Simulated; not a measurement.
System: Pt wire along [110], 14 atoms a period.

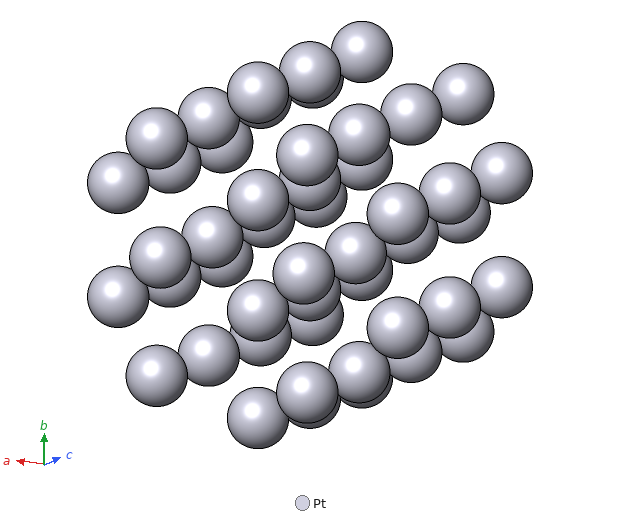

The structure (platinum light grey). 1×1×3 cells are drawn. Some periodic images of atoms are drawn too.

The cell holds 14 atoms: 14 Pt. Cell: a = 14.740 Å, b = 15.222 Å, c = 2.690 Å, α = 90.0°, β = 90.0°, γ = 90.0°. Vacuum lies along a and b. The structure's axis is c.

```xyz
14
Lattice="14.7400 0.0000 0.0000 0.0000 15.2220 0.0000 0.0000 0.0000 2.6895" Properties=species:S:1:pos:R:3
Pt    5.2987   10.5596    0.0000
Pt    5.3971    7.6108    0.0000
Pt    9.4413   10.5596    0.0000
Pt    9.3429    7.6108    0.0000
Pt    3.5226    6.1947    1.3448
Pt    3.5226    9.0269    1.3448
Pt    7.3700    3.5697    1.3448
Pt    7.3700    6.2408    1.3448
Pt    7.3700    8.9809    1.3448
Pt    7.3700   11.6519    1.3448
Pt   11.2174    6.1947    1.3448
Pt   11.2174    9.0269    1.3448
Pt    5.2987    4.6621    0.0000
Pt    9.4413    4.6621    0.0000
```

Computed with an electronic-structure code: DFT LDA, plane waves, PAW; bands of a perfect wire at the PBE geometry. Settings: cutoff 420 eV, 1×1×23 k-mesh, Fermi-Dirac occupations, smearing width 0.05 eV, PAW set soft 2. Spin-orbit coupling is left out.

Q: Give the electronic bands at this level of theory.

An even count of 252 valence electrons could fill 126 bands, but bands overlap in energy here, so the system is a metal. Of the bands kept, 12 cross the Fermi level on this path.

The electronic bands at the labelled points (eV, zero at the Fermi level; # counts the bands kept):

```
point    #59    #60    #61   #62   #63   #64   #65   #66
    Γ  -0.30  -0.28  -0.18  0.00  0.09  0.22  0.23  0.24
    Z   0.44   0.59   0.66  1.63  2.18  2.65  2.71  2.71
```

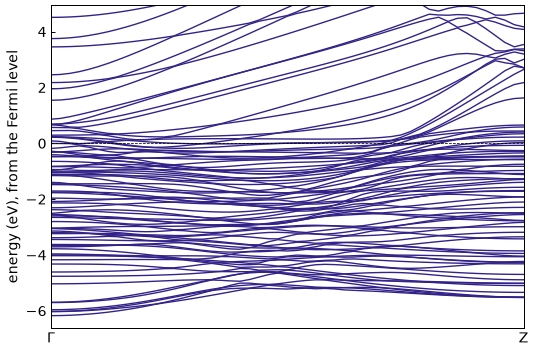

Electronic bands along the path.

Cost of the run (SCF and bands, LDA, Pt, 14 atoms, k-mesh 1×1×23, cutoff 420 eV): 67 s of wall time on 4 threads of Arm Neoverse V2, shared host.

[Logs are printed without paths, hosts, clocks, repeated set-up lines and the standing remarks that a program may print on its own settings, such as how far it seeks lower states.]

[Hosts, paths, dates, database ids (printed as entryN), source tags and the programs' standing remarks are cut or masked in the printed files.]
